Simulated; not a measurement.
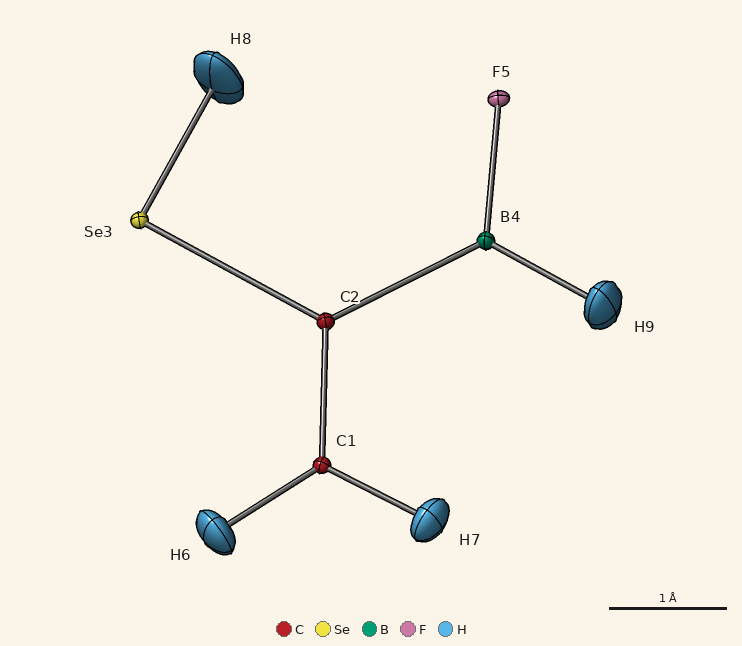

Displacement ellipsoids at the 50 % level, from the internal vibrations of the free molecule (harmonic, no overall translation or rotation; no half-axis is drawn under 0.075 Å). Vibrations computed with RKS PBE0-D4/def2-TZVP. Temperature: 0 K (zero-point motion alone).

List U_eq and the three principal root-mean-square amplitudes for each kind of atom.

```csv
atom,U_eq (Å²),rms amplitudes (Å)
C1,0.0020,"0.042, 0.043, 0.049"
C2,0.0022,"0.039, 0.041, 0.057"
Se3,0.00018,"0.006, 0.011, 0.020"
B4,0.0027,"0.034, 0.046, 0.069"
F5,0.0020,"0.028, 0.040, 0.060"
H6,0.0192,"0.082, 0.141, 0.176"
H7,0.0154,"0.084, 0.136, 0.144"
H8,0.0421,"0.083, 0.148, 0.312"
H9,0.0241,"0.088, 0.129, 0.219"
```

The PBE0-D4/def2-TZVP vibrational analysis behind this (9 atoms in its input) took 2.3 min of wall time on 4 threads of Arm Neoverse V1. The host was shared, so the time is rough. The program was a development build.
